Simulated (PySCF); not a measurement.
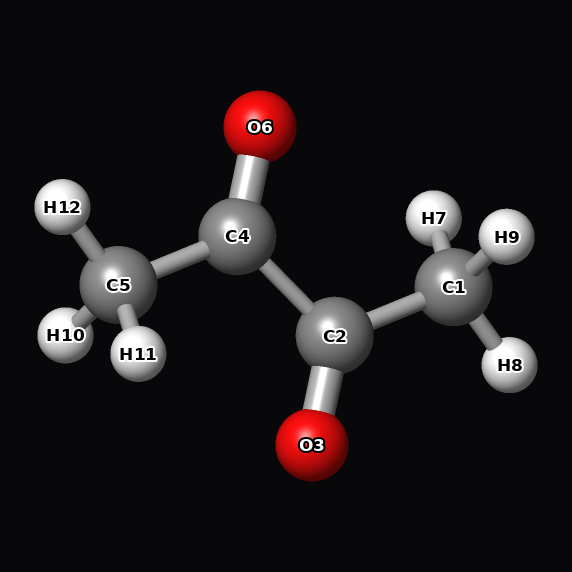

The thickness of each stick grows with its Mayer bond order. Computed geometry: PBE0-D3(BJ)/def2-SVP optimisation. No frequency run is at hand to confirm it as a minimum. Computed with PBE0/pcSseg-1 (PySCF 2.14.0).

> Which bond has the lowest Mayer bond order?

C2–C4, 0.81, at 1.544 Å.

List the Mayer bond orders of C2–C4, C1–C2, C2–O3, C1–H9, C1–H7, C1–H8 (one bond of each equivalent set).

```
 bond  Mayer order  length (Å)
C2–C4         0.81       1.544
C1–C2         1.01       1.497
C2–O3         2.02       1.207
C1–H9         0.93       1.102
C1–H7         0.94       1.099
C1–H8         0.95       1.096
```

Time and hardware: the PBE0/pcSseg-1 NMR shielding run behind this (12 atoms in its input) took 17 s (wall time) on one thread (processor not recorded).
